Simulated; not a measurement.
## Electronic structure of ClGaO···NH₃ in real space

```xyz
7

Ga   -0.9974    0.4939    1.5284
N     0.6354   -0.2728   -1.1332
O     0.1084   -0.6477    1.9271
H     0.8322   -0.6921   -0.2293
Cl   -2.4587    1.9529    1.1501
H     0.4075   -1.0078   -1.7792
H     1.4728    0.1735   -1.4639
```

Not at a stationary point (largest force 0.6 eV/Å).

Method: RHF/def2-SVP.

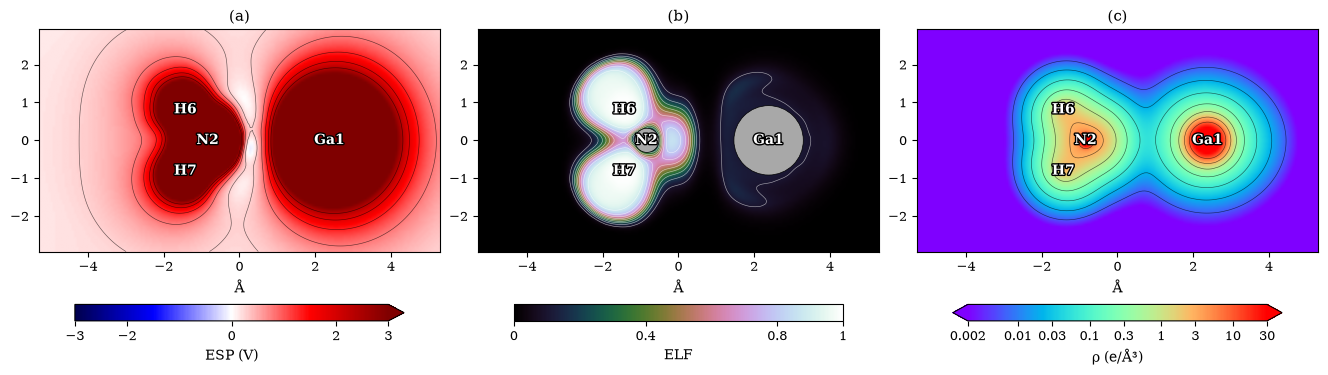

Figure 1. (a) electrostatic potential; (b) electron localisation function; (c) electron density on the plane of atoms H6, N2 and H7. Grey discs cover the atomic cores in the ELF map.

Q: What does the map show?

A:
- The plane passes through Ga, N and H nuclei.
- N–H (1.00 Å): ρ at the midpoint is about 2.8 e/Å³; the ELF climbs to about 1 towards the hydrogen, as it does in any bond to H; an ordinary covalent bond to hydrogen.
- The potential has no marked negative region in this plane.

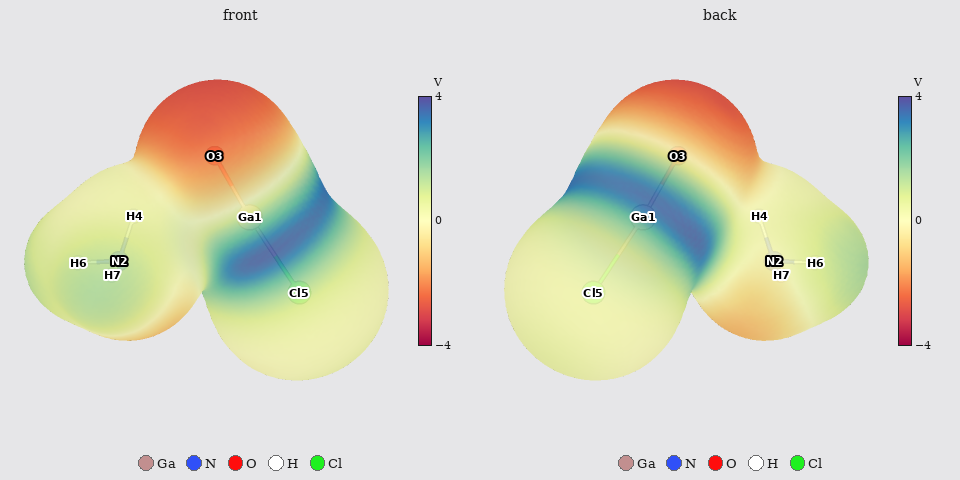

Figure 2. The electrostatic potential painted on the density surface at 0.002 e/bohr³, seen from the front and from behind; red is negative and blue positive.

Q: Which sites attract a positive test charge, and which a negative one?

A: A positive charge is drawn to the negative regions and a negative charge to the positive ones. The most negative region (about −2.8 V) lies over O3, the most positive (about +3.6 V) over Ga1. O3 is a likely acceptor of a hydrogen bond.

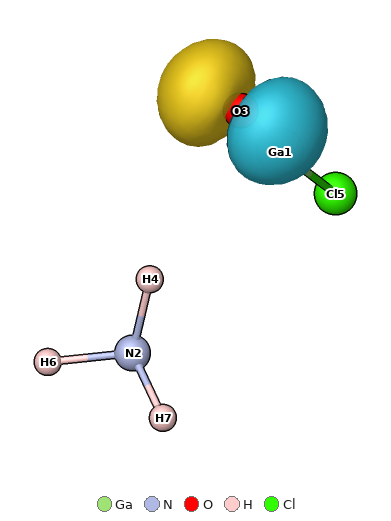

Figure 3. The HOMO−1 at ±0.3 Å⁻³ᐟ² (yellow and cyan are the two phases), seen at an oblique angle.

Q: Where does this orbital lie, and at what energy?

A: It lies mainly on O3 (about 80 %) and Ga1 (about 15 %); largely a lone pair of O3. Its energy is −11.30 eV.

The run behind this (7 atoms in its input) took 8.2 s on 2 threads of Intel Xeon 6975P-C (Granite Rapids), with a peak memory of 0.2 GiB. Command: `dft run input.yaml --threads 2 --pin off --max-ram 3072MiB --backend cpu --events-out ev --progress --plain --runs-dir out`. The host was shared with other jobs. The program was a development build.
